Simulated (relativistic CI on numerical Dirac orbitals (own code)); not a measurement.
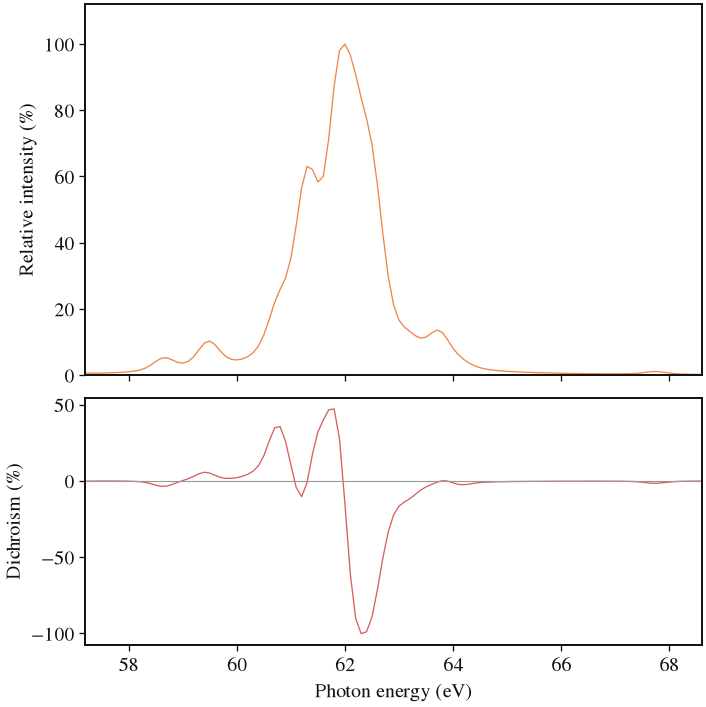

N₆,₇ X-ray absorption of Os⁷⁺ (osmium, Z = 76), [Xe] 4f¹⁴ 5d, in no crystal field (free ion). Multiplet model: relativistic Dirac–Coulomb–Breit theory, one configuration a step, Slater integrals scaled by 0.8, 10 K, Voigt broadening (Lorentzian 0.3 eV, Gaussian 0.3 eV full widths), computed with a radial Dirac CI code. Dichroism is for the ground state at zero temperature, magnetised by an exchange field of 10 meV on Sz.

Q: What does the spectrum show?

A: The main maxima lie at 59.5 eV (10), 61.3 eV (63), 62.0 eV (100) and 63.7 eV (14), heights in % of the largest; the centroid is at 61.9 eV. The ground state has S = 0.50. The circular dichroism (Δm = −1 less Δm = +1) is largest at 62.3 eV, −100 % of the isotropic maximum. The magnetised ground state has ⟨Lz⟩ = 1.80 and ⟨Sz⟩ = −0.30.

Caveat: free-ion energies, so absolute edge positions are off by a few eV from solids.
